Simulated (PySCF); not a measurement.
**C7H9N: NMR shielding calculation**

System: C7H9N.
Method: GIAO mPW1PW91/6-31G* NMR shielding, non-relativistic, gas phase (PySCF 2.14.0).

The geometry comes from this level: GFN2-xTB. Figures and captions count atoms from 1; the log counts them from 0 in places.

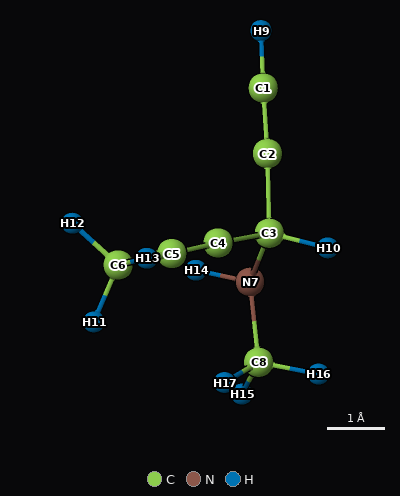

Figure 1. The structure as given in the input (ball-and-stick view, seen at an oblique angle; atoms are numbered from 1 in the order of the input).

### Input
```
{"job": {"kind": "nmr", "xc": "mPW1PW91", "basis": "6-31G*", "pop": false}, "charge": 0, "multiplicity": 1}
C     -1.118180     2.739053     1.611792
C     -1.067575     1.780824     0.897517
C     -0.952997     0.598143     0.051725
C      0.465296     0.378015    -0.248995
C      1.622595     0.112701    -0.416828
C      3.022538    -0.162280    -0.658025
N     -1.592755    -0.539408     0.709392
C     -1.659490    -1.723151    -0.119944
H     -1.182619     3.587603     2.225249
H     -1.497402     0.780774    -0.887586
H      3.183055    -1.236674    -0.748506
H      3.623779     0.216790     0.168207
H      3.343853     0.321499    -1.580228
H     -1.107136    -0.742136     1.578683
H     -2.126580    -2.522415     0.453174
H     -2.285022    -1.506758    -0.988034
H     -0.678358    -2.070549    -0.477666
```

The first line tells a small driver script what to run in PySCF; the rest is the geometry in Å.

Hardware: 1 CPU thread, shared host.

Launch command:
```bash
OMP_NUM_THREADS=1 python <driver script> task.json out
```

### Output
```
coarse grid: 14248 points
cycle   1  E = -326.6671601688  dE =  1.111e+00  |g| = 5.009e-01  |ddm| = 4.146e+00
cycle   2  E = -326.6838620380  dE = -1.670e-02  |g| = 4.441e-01  |ddm| = 1.295e+00
cycle   3  E = -326.7295768925  dE = -4.571e-02  |g| = 1.204e-01  |ddm| = 6.197e-01
cycle   4  E = -326.7321854376  dE = -2.609e-03  |g| = 6.185e-02  |ddm| = 1.673e-01
cycle   5  E = -326.7330995800  dE = -9.141e-04  |g| = 1.441e-02  |ddm| = 5.822e-02
cycle   6  E = -326.7331456842  dE = -4.610e-05  |g| = 3.793e-03  |ddm| = 1.863e-02
cycle   7  E = -326.7331486845  dE = -3.000e-06  |g| = 1.297e-03  |ddm| = 5.120e-03
final grid: 137800 points
cycle   8  E = -326.6641404762  dE = -2.811e-05  |g| = 6.222e-03  |ddm| = 3.416e-02
cycle   9  E = -326.6641351756  dE =  5.301e-06  |g| = 7.841e-03  |ddm| = 1.292e-02
cycle  10  E = -326.6641499147  dE = -1.474e-05  |g| = 2.041e-03  |ddm| = 7.847e-03
cycle  11  E = -326.6641509468  dE = -1.032e-06  |g| = 2.153e-04  |ddm| = 1.858e-03
cycle  12  E = -326.6641509551  dE = -8.345e-09  |g| = 1.250e-04  |ddm| = 3.905e-04
cycle  13  E = -326.6641509579  dE = -2.831e-09  |g| = 6.660e-05  |ddm| = 1.716e-04
cycle  14  E = -326.6641509590  dE = -1.053e-09  |g| = 1.449e-05  |ddm| = 6.639e-05
cycle  15  E = -326.6641509590  dE = -4.604e-11  |g| = 4.203e-06  |ddm| = 1.755e-05
```

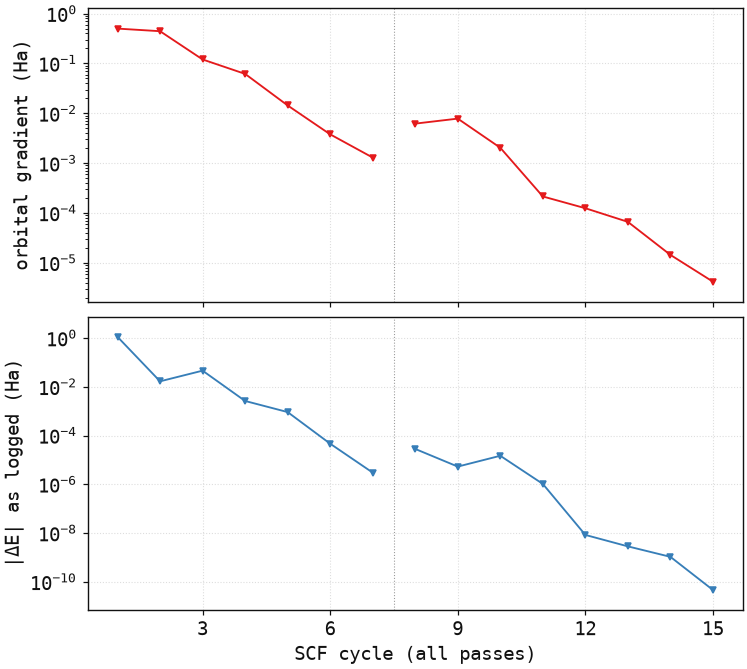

Figure 2. Convergence of the self-consistent field: orbital gradient and size of the energy change against the SCF cycle. The dotted line marks the change from a coarse to the final integration grid. The first 7 cycles use a coarse grid, the final grid takes over at cycle 8, and the field converges after 15 cycles in all.

```
converged SCF energy = -326.6641509590

GIAO shielding tensors (ppm)
atom      isotropic    diamagn.    paramagn.     s11        s22        s33       span
  0 C      129.391     281.732    -152.341     65.843     74.374    247.957    182.114
  1 C      121.342     246.483    -125.141     29.986     37.190    296.851    266.866
  2 C      153.570     246.222     -92.651    135.057    149.234    176.420     41.363
  3 C      124.182     271.742    -147.560     43.579     52.056    276.910    233.331
  4 C      120.757     260.223    -139.466     48.846     53.056    260.369    211.523
  5 C      190.908     255.372     -64.464    184.288    184.470    203.964     19.676
  6 N      217.908     316.822     -98.914    185.615    210.481    257.629     72.014
  7 C      161.152     246.175     -85.022    143.928    147.282    192.247     48.319
  8 H       30.996      31.962      -0.966     26.427     26.473     40.090     13.663
  9 H       28.461      29.024      -0.562     26.199     26.753     32.433      6.234
 10 H       30.682      30.483       0.199     25.711     29.475     36.860     11.149
 11 H       30.671      29.934       0.737     25.837     29.237     36.939     11.101
 12 H       30.616      29.290       1.326     25.830     29.002     37.014     11.184
 13 H       32.141      31.462       0.679     24.684     32.363     39.377     14.693
 14 H       29.903      29.014       0.889     25.656     27.704     36.347     10.691
 15 H       30.376      29.326       1.050     26.468     28.160     36.499     10.031
 16 H       29.524      29.986      -0.462     24.585     29.649     34.337      9.752
```

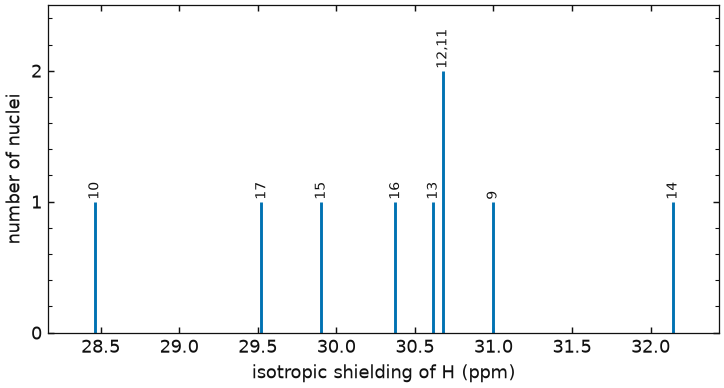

Figure 3. Isotropic shieldings of the hydrogen nuclei in this fixed geometry, labelled by atom number; shielding grows to the right, so chemical shift grows to the left. The least shielded is H10 (28.5 ppm), the most shielded H14 (32.1 ppm).

### Results in brief

- outcome: converged
- total energy: −326.664151 hartree
- HOMO: −6.43 eV
- LUMO: 1.08 eV
- dipole moment: 1.80 D
- isotropic shielding, C: 120.8 to 190.9 ppm
- isotropic shielding, N: 217.9 ppm
- isotropic shielding, H: 28.5 to 32.1 ppm
- wall time: 38 s
- peak memory: 0.73 GiB

### Notes

Settings chosen away from the usual ones: mPW1PW91/6-31G*.

Hardware: one thread of AMD EPYC. The machine was shared with other jobs.
